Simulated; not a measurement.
# Electron bands of blue phosphorene bilayer in an electric field

Blue phosphorene bilayer; a = 3.257 Å in the plane. Computed with PBE (a plane-wave cutoff of 420 eV and 18 × 18 × 1 k-points). The field stands at right angles to the layer. Each panel has its zero at its own valence-band top.

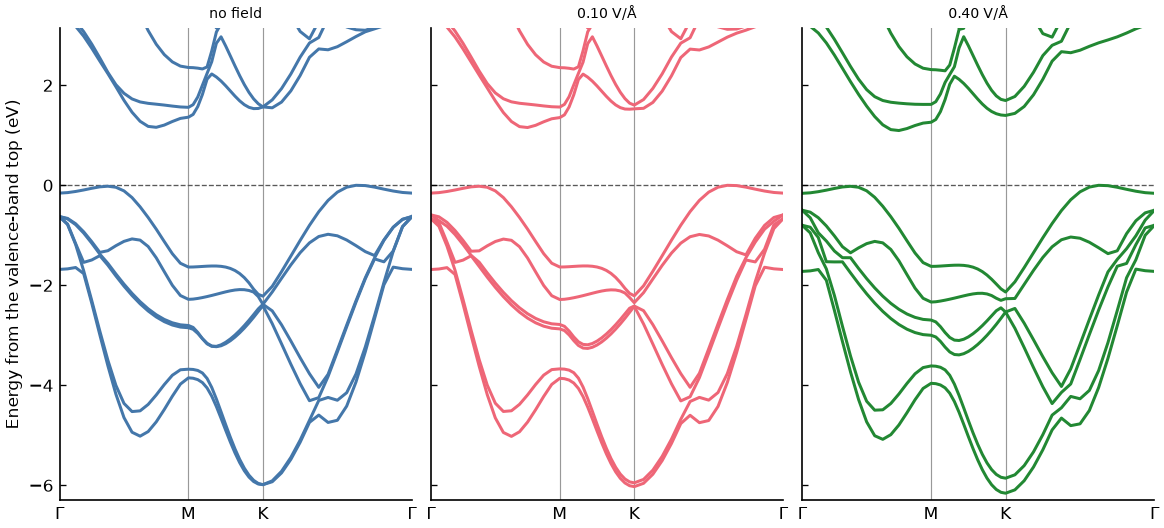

| field | gap on the path (eV) | smallest vertical gap (eV) | valence top | conduction bottom |
| --- | --- | --- | --- | --- |
| no field | 1.16 | 1.71 | between Γ and K (about 37 % of the way from Γ) | between M and Γ (about 25 % of the way from M) |
| 0.10 V/Å | 1.16 | 1.70 | between Γ and K (about 37 % of the way from Γ) | between M and Γ (about 25 % of the way from M) |
| 0.40 V/Å | 1.10 | 1.61 | between Γ and K (about 37 % of the way from Γ) | between M and Γ (about 25 % of the way from M) |

The gap on this path is largest with no field, 1.16 eV, and smallest with 0.40 V/Å, 1.10 eV. PBE as a rule gives too small a gap, so the measured one is probably larger.

Measured cost of the runs behind these results (PBE-D3(BJ), P, 4 atoms, k-mesh 18×18×1, cutoff 420 eV), all on 2 threads of Intel Xeon at 2.50GHz (Skylake/Cascade Lake), shared host:

| run | runs | wall time |
| --- | --- | --- |
| SCF, bands and DOS | 1 | 21 s |
| SCF and bands | 2 | 20 s each |
